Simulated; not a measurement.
**Run report: Ga$_{2}$AsP, Wannier-function calculation**

System: Ga$_{2}$AsP (R3m, 4 atoms in the cell).
Method: maximally localised Wannier functions of HSE06 bands, plane waves, PAW (unnamed code).

The structure was built on a prototype by a generator; it need not be a known phase. The run did not end well. The geometry comes from this level: r2SCAN. It belongs to a series of runs on one base structure; here: all s p, disentangled. Figures and captions count atoms from 1; the log counts them from 0 in places.

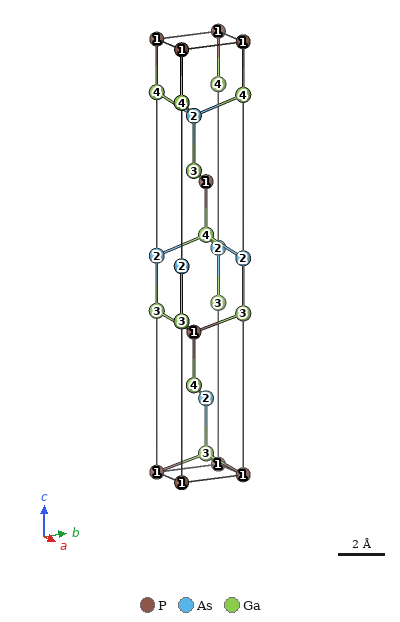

The structure as given in the input (ball-and-stick view of the cell 3 times as large as that of the calculation, set on its symmetry axes, seen slightly off an axis; atoms are numbered from 1 in the order of the input). Near neighbours in the crystal (not all of them lie inside the picture): P has 4 Ga at 2.36 to 2.39 Å; As has 4 Ga at 2.42 to 2.45 Å; Ga has 1 As at 2.45 Å and 3 P at 2.39 Å; Ga has 3 As at 2.42 Å and 1 P at 2.36 Å.

What the run reported:

| quantity | value |
| --- | --- |
| outcome | stopped at the time limit |
| space group (tolerance 0.01 Å) | R3m (160) |
| hardware | 4 threads of Arm Neoverse N1, 90 GiB of memory available, shared host |
| wall time | 7.6 min (CPU time 29 min) |
| peak memory | 2.5 GiB |

What went wrong:

The run was cut off by its time limit, so the output is incomplete.

Input file:
```yaml
crystal:
  lattice:
    - [1.9649260703, 1.1344505956, 6.4199613415]
    - [-1.9649260703, 1.1344505956, 6.4199613415]
    - [0.0, -2.2689011913, 6.4199613415]
  atoms:
    - { symbol: P, position: [-5.05146e-05, -5.05146e-05, -5.05146e-05] }
    - { symbol: As, position: [0.5001237222, 0.5001237222, 0.5001237222] }
    - { symbol: Ga, position: [0.6273892173, 0.6273892173, 0.6273892173] }
    - { symbol: Ga, position: [0.1225375751, 0.1225375751, 0.1225375751] }
kpoints:
  mp_grid: { grid: [6, 6, 6] }
  band_path:
    path:
      - [0.0, 0.0, 0.0]
      - [-0.5, -0.5, -0.5]
      - [-0.5, -0.1874835204, -0.8125164796]
      - [-0.1874835204, 0.1874835204, -0.5]
      - [0.0, 0.0, -0.5]
      - [0.0, 0.3437417602, -0.3437417602]
      - [-0.3437417602, 0.0, -0.6562582398]
      - [-0.5, 0.0, -0.5]
    npoints: 1
hamiltonian:
  xc: hse06
scf:
  occupations: { method: fixed }
  n_extra_bands: 16
output:
  forces: false
  stress: false
  eigenvalues: true
  wannier:
    kmesh: [6, 6, 6]
    projections:
      - { species: P, l: s }
      - { species: P, l: p }
      - { species: As, l: s }
      - { species: As, l: p }
      - { species: Ga, l: s }
      - { species: Ga, l: p }
    minimise: true
    write_hr: true
    conv_tol: 1.0e-08
    max_iter: 3000
    disentanglement: { window: [-18.69, 25.17], frozen_window: [-0.69, 10.67] }
  write_density: true
  write_potential: true
  elf: true
  volumetric_format: npy
```

Command:
```bash
dft run input.yaml --threads 4 --pin off --max-ram 3686MiB --backend cpu --events-out ev --progress --plain --runs-dir out
```

Log:
```
basis.fft_grid_basis auto: the FFT boxes are laid along the combinations [[1, -1, 0], [0, 1, 0], [0, -1, 1]] of the cell's own vectors, 3.930, 6.809 and 3.930 Å long. The dense box has 27×48×27 points. Along the cell's own vectors, as sized, it would have 48×48×48, 3.16 times as many. Of the 6 symmetry operations that the crystal satisfies within crystal.symmetry.tolerance (time reversal apart; of a slab, those that keep its plane) the dense box along the cell's own vectors carries 6, and the one as laid loses 4 of those. basis.fft_grid_basis: typed keeps the cell's own vectors: state it where this run's energies or levels are differenced outside the engine with another run's, or held beside a run that keeps those vectors. Those combinations have planes normal to reciprocal vector 3, as the cell's own vectors have. Each planar average written beside output.write_density, output.write_potential has a row for each plane of the box: 27. The volumetric files lie along those combinations, not along the cell's own vectors: a cube or XSF file states them, and fields.json those of NumPy files.
scf.n_extra_bands = 16 over 23 filled bands (N_el = 46.0): the run solves 39 bands
Engine: dft, aarch64-unknown-linux-gnu
Pseudopotentials: kind: paw
Pseudopotential: P, paw, valence charge 5, recommended cutoff 420 eV (normal), P.paw
Pseudopotential: As, paw, valence charge 15, recommended cutoff 420 eV (normal), As.paw
Pseudopotential: Ga, paw, valence charge 13, recommended cutoff 420 eV (normal), Ga.paw
Functional definition: HSE06
  parameter a = 0.25
  parameter omega = 0.11/bohr
  exchange = pbe_x - a*pbe_x_sr(omega) + a*exact_x_sr(omega)
  correlation = pbe_c
davidson cushion auto → on  (no smearing: the cushion is to keep the highest requested band from converging to the state above it; pin scf.eigensolver.cushion to override)
Crystal: 4 atoms, lattice volume = 85.865 Å³
Basis set: ecut = 420 eV, 1701 PW (Γ), FFT grids on a1−a2, a2, −a2+a3
Bands: 39, of which v1, the nominal top of the filled ones, is band 23 counted from 1 (22 counted from 0)
Symmetry: 6 space group operations
Space group: R3m (ITA 160), of the structure as read, at distance tolerance 4.4e-5 Å
k-points: 32 of 216 (time reversal used)
Non-local potential: P, projectors of the file, l = 0: 2, l = 1: 2, l = 2: 2
Non-local potential: As, projectors of the file, l = 0: 2, l = 1: 2, l = 2: 3, l = 3: 1
Non-local potential: Ga, projectors of the file, l = 0: 2, l = 1: 2, l = 2: 3, l = 3: 1
PAW form: soft (Blöchl's): semilocal exchange-correlation on the pseudo side does not see the compensation charge
PAW frozen core: P, regenerated for the run's functional, and the local potential with it (the file was generated under x = pbe(κ = 0.804, μ = 0.2195149727645171), c = pbe(β = 0.06672455060314922))
PAW frozen core: As, regenerated for the run's functional, and the local potential with it (the file was generated under x = pbe(κ = 0.804, μ = 0.2195149727645171), c = pbe(β = 0.06672455060314922))
PAW frozen core: Ga, regenerated for the run's functional, and the local potential with it (the file was generated under x = pbe(κ = 0.804, μ = 0.2195149727645171), c = pbe(β = 0.06672455060314922))
PAW one-centre angular grid: P, 110 points (default); XC on 64 Gauss nodes
PAW one-centre angular grid: As, 590 points (default); XC on 64 Gauss nodes
PAW one-centre angular grid: Ga, 590 points (default); XC on 64 Gauss nodes
Initial density: superposition of atomic densities (neutral atoms: chi_scale 0, normalization atom), corrected by the library's trained network
Initial wavefunctions: pseudopotential atomic-orbital guess
Functional: x = pbe(κ = 0.804, μ = 0.2195149727645171), c = pbe(β = 0.06672455060314922), warm-up for x = pbe(κ = 0.804, μ = 0.2195149727645171) + 0.25 (exact − pbe) at short range (hse, ω = 0.20786987370883472 Å⁻¹), c = pbe(β = 0.06672455060314922); HSE06 as pw.x's `hse` composes it (authors' and Libxc's form: `xc: wpbeh`)
SCF iter   1: F=—  HF=-13179.332715 eV  |F-HF|=—  |Δ(HF+E_count)|=         —  Δρ=1.61e-3  dr2=4.49e-3  ethr=1.77e-3  ⟨swp⟩=9.5  Hψ=6015  notcnv=0
preconditioner: auto → none  [insulator: Δε(μ)=1.006 eV  Ē_g=18.757 eV  n_scr=22 (ndim 8)  ℏωp=24.0 eV  f_vac=0.045]
SCF iter   2: F=—  HF=-13179.331990 eV  |F-HF|=—  |Δ(HF+E_count)|=   7.26e-4  Δρ=6.42e-4  dr2=7.53e-4  ethr=9.76e-6  ⟨swp⟩=4.3  Hψ=3691  notcnv=0  defer=1
SCF iter   3: F=—  HF=-13179.331940 eV  |F-HF|=—  |Δ(HF+E_count)|=   4.91e-5  Δρ=2.87e-4  dr2=1.62e-4  ethr=1.64e-6  ⟨swp⟩=3.2  Hψ=3242  notcnv=0
SCF iter   4: F=-13179.331973 eV  HF=-13179.331974 eV  |F-HF|=9.63e-7  |Δ(HF+E_count)|=   3.34e-5  Δρ=1.48e-4  dr2=3.29e-5  ethr=3.53e-7  ⟨swp⟩=3.2  Hψ=3244  notcnv=0
SCF 1 stopped early in 4 iterations: F = -13179.331973 eV  dr2 = 3.29e-5
  greatest PAW one-centre occupation: 0.999 electrons in one spin orbital (limit 2), on the As atom at site 1 (counted from 0), in its partial waves of l = 2
Initial density: handed on by an earlier stage of this run
Initial wavefunctions: those handed on with the density
Functional: x = pbe(κ = 0.804, μ = 0.2195149727645171) + 0.25 (exact − pbe) at short range (hse, ω = 0.20786987370883472 Å⁻¹), c = pbe(β = 0.06672455060314922); HSE06 as pw.x's `hse` composes it (authors' and Libxc's form: `xc: wpbeh`)
Exchange kernel: α = 0.2500, screened, ω = 0.2079 Å⁻¹, Wigner–Seitz truncation, v(0) = 1046.7350 eV·Å³, q-mesh 6×6×6, nearest image of the exchange supercell L = 23.58 Å, pair-density grid 24×45×24, without the augmentation charges, whose exchange is taken in its separable form by FFT convolution over the k-point mesh (the finest that the files' search goes to), smooth part of the exact exchange by density-matrix convolution
Frozen-core exchange: fock
SCF iter   1: F=—  HF=-13182.180620 eV  |F-HF|=—  |Δ(HF+E_count)|=         —  Δρ=1.31e-2  dr2=5.87e-2  ethr=7.15e-7  ⟨swp⟩=8.0  Hψ=6599  notcnv=0
preconditioner: auto → none  [insulator: Δε(μ)=1.812 eV  Ē_g=21.635 eV  n_scr=22 (ndim 8)  ℏωp=24.0 eV  f_vac=0.037]
SCF iter   2: F=—  HF=-13182.146120 eV  |F-HF|=—  |Δ(HF+E_count)|=   3.45e-2  Δρ=2.75e-3  dr2=5.27e-3  ethr=7.15e-7  ⟨swp⟩=4.1  Hψ=5252  notcnv=0
SCF iter   3: F=—  HF=-13182.160921 eV  |F-HF|=—  |Δ(HF+E_count)|=   1.48e-2  Δρ=3.17e-3  dr2=3.02e-3  ethr=7.15e-7  ⟨swp⟩=4.0  Hψ=5014  notcnv=0
SCF iter   4: F=—  HF=-13182.160628 eV  |F-HF|=—  |Δ(HF+E_count)|=   2.93e-4  Δρ=1.16e-3  dr2=5.55e-4  ethr=7.15e-7  ⟨swp⟩=3.0  Hψ=3796  notcnv=0
SCF iter   5: F=—  HF=-13182.160661 eV  |F-HF|=—  |Δ(HF+E_count)|=   3.31e-5  Δρ=1.44e-4  dr2=8.47e-5  ethr=7.15e-7  ⟨swp⟩=3.0  Hψ=3013  notcnv=0
SCF iter   6: F=—  HF=-13182.160999 eV  |F-HF|=—  |Δ(HF+E_count)|=   3.38e-4  Δρ=2.11e-4  dr2=1.93e-5  ethr=1.25e-7  ⟨swp⟩=4.1  Hψ=4147  notcnv=0
iter 7 solved again at ethr=8.46e-10 eV; its pass at ethr=4.04e-8 eV (dr2=3.89e-7 eV) is discarded
SCF iter   7: F=-13182.160985 eV  HF=-13182.160986 eV  |F-HF|=3.25e-7  |Δ(HF+E_count)|=   1.35e-5  Δρ=1.61e-5  dr2=1.08e-6  ethr=8.46e-10  ⟨swp⟩=2.8  Hψ=6200  notcnv=0
SCF 2 stopped early in 7 iterations: F = -13182.160985 eV  dr2 = 1.08e-6
hybrid outer 1: dexx = +1.743e-2 eV, tail = 8.25e-5 eV
Exchange kernel: α = 0.2500, screened, ω = 0.2079 Å⁻¹, Wigner–Seitz truncation, v(0) = 1046.7350 eV·Å³, q-mesh 6×6×6, nearest image of the exchange supercell L = 23.58 Å, pair-density grid 24×45×24, without the augmentation charges, whose exchange is taken in its separable form by FFT convolution over the k-point mesh (the finest that the files' search goes to), smooth part of the exact exchange by density-matrix convolution
Frozen-core exchange: fock
SCF iter   1: F=—  HF=-13182.160934 eV  |F-HF|=—  |Δ(HF+E_count)|=         —  Δρ=6.49e-5  dr2=4.99e-6  ethr=8.97e-7  ⟨swp⟩=3.2  Hψ=2842  notcnv=0
preconditioner: auto → none  [insulator: Δε(μ)=1.862 eV  Ē_g=21.447 eV  n_scr=22 (ndim 8)  ℏωp=24.0 eV  f_vac=0.037]
iter 2 solved again at ethr=6.66e-10 eV; its pass at ethr=9.12e-9 eV (dr2=3.07e-7 eV) is discarded
SCF iter   2: F=—  HF=-13182.160934 eV  |F-HF|=—  |Δ(HF+E_count)|=   1.62e-7  Δρ=2.42e-5  dr2=5.15e-7  ethr=6.66e-10  ⟨swp⟩=2.0  Hψ=6974  notcnv=0
SCF iter   3: F=—  HF=-13182.160935 eV  |F-HF|=—  |Δ(HF+E_count)|=   1.17e-6  Δρ=1.72e-5  dr2=3.44e-7  ethr=6.66e-10  ⟨swp⟩=4.3  Hψ=3878  notcnv=0  defer=2
SCF iter   4: F=-13182.160935 eV  HF=-13182.160935 eV  |F-HF|=1.73e-8  |Δ(HF+E_count)|=   8.16e-8  Δρ=2.47e-6  dr2=1.01e-8  ethr=6.66e-10  ⟨swp⟩=3.0  Hψ=3059  notcnv=0
SCF 3 converged in 4 iterations: F = -13182.160935 eV  dr2 = 1.01e-8
```

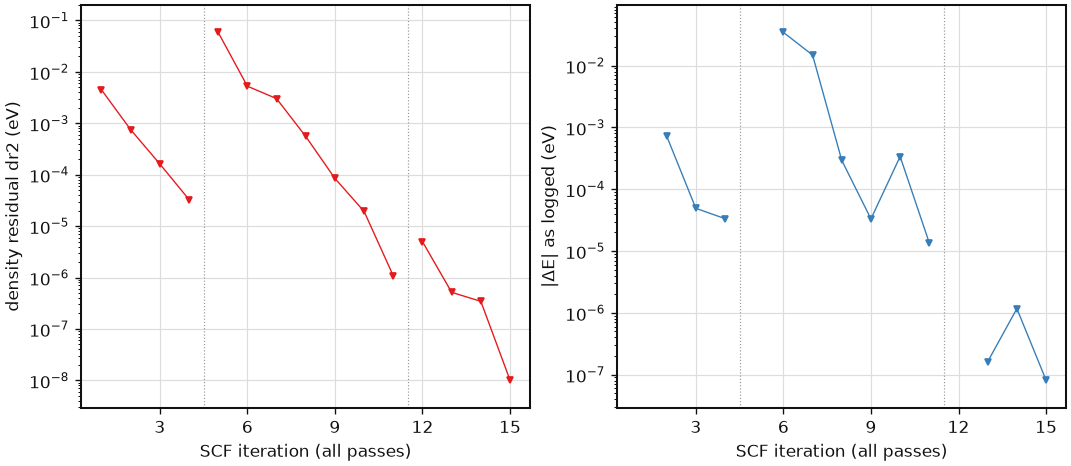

Convergence of the self-consistent field: density residual dr2 and size of the energy change against the SCF iteration. The run starts with a semilocal functional; after that each stretch between dotted lines is one SCF of the hybrid functional between two exact rebuilds of the exchange operator by the outer loop. Early passes are stopped at a loose threshold. The passes take 4, 7 and 4 iterations.

```
hybrid outer 2: dexx = +1.326e-6 eV, tail = 1.04e-7 eV, Δε = 2.90e-3 eV (about 1.44e-4 eV left of the loop's levels)
the search or the solves at the SCF's close seem to have found levels that the self-consistency loop had missed (the run counts 2). By its estimate they hold under 1e-12 electrons; where the run keeps them, the occupations were computed again with them
NSCF: frozen V_eff on 8 k-points
NSCF: frozen V_eff on 34 k-points
```
